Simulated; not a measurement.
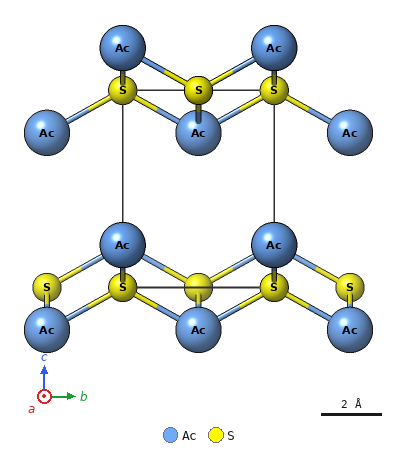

This is the input geometry for a relaxation of crystalline AcS (built on the PbO type). Style: ball-and-stick. Shown: the cell of the calculation, along the a axis.

Theory: DFT PBE, scalar-relativistic, plane waves, PAW.

Input file:
```yaml
crystal:
  lattice:
    - [5.0935866914, 0.0, 0.0]
    - [0.0, 5.0935866914, 0.0]
    - [0.0, 0.0, 6.6246065747]
  atoms:
    - { symbol: Ac, position: [0.5, 0.0, 0.2152248874] }
    - { symbol: Ac, position: [0.0, 0.5, 0.7847751126] }
    - { symbol: S, position: [0.0, 0.0, 0.0] }
    - { symbol: S, position: [0.5, 0.5, 0.0] }
basis:
  ecutwfc: 600
  ecutrho_ratio: 5
kpoints:
  mp_grid: { grid: [8, 8, 6] }
hamiltonian:
  xc: pbe
scf:
  occupations: { method: gaussian, width: 0.05 }
output:
  forces: true
  stress: true
  eigenvalues: true
relax:
  f_tol: 0.01
  max_steps: 40
  cell: { stress_tol: 0.1, fix: [volume] }
```

Run as
```bash
dft run input.yaml --threads 2 --pin off --max-ram 3072MiB --backend cpu --events-out ev --progress --plain --runs-dir out
```

> Where does the relaxation end?

After 3 accepted moves (5 points after the start) the energy has fallen by 0.2 meV per atom. The largest force component goes from 0.039 to 0.00013 eV/Å. The pressure goes from 0.01 to −0.02 GPa. The line search rejected the trial step at point 1 of the run. The SCF was repeated once at an unchanged geometry on a basis and grid sized afresh for the cell, which shifted the energy by less than 0.05 meV per atom at most. The largest moves relative to the cell, 0.008 Å, are those of Ac1 and Ac2. Ac1 goes along +c. S stays in place. The drawn cell changes at constant volume: a = b 5.094 → 5.076 Å (−0.4 %), c 6.625 → 6.672 Å (+0.7 %). The space group stays P4/nmm (No. 129).

Step by step:

```tsv
step	E − E(0), meV/atom	largest force component, eV/Å	pressure, GPa	note
0	0.00	0.0386	0.01	
1	0.02	0.0832	-0.22	rejected
2	-0.14	0.0048	-0.05	
3	-0.24	0.0130	-0.06	
4	-0.25	0.0001	-0.02	
5	-0.25	0.0001	-0.02	same geometry, new basis
```

Final geometry:

```
Ac S
1.0
     5.07558    0.00000    0.00000
     0.00000    5.07558    0.00000
     0.00000    0.00000    6.67170
Ac S
2 2
Cartesian
  2.5378 5.0756 1.4434
  5.0756 2.5378 5.2283
  5.0756 5.0756 6.6717
  2.5378 2.5378 6.6717
```

A run of the PBE fixed-volume relaxation behind this (4 atoms in its input) took 2.2 min of wall time on 2 threads (processor not recorded). The program was a development build.
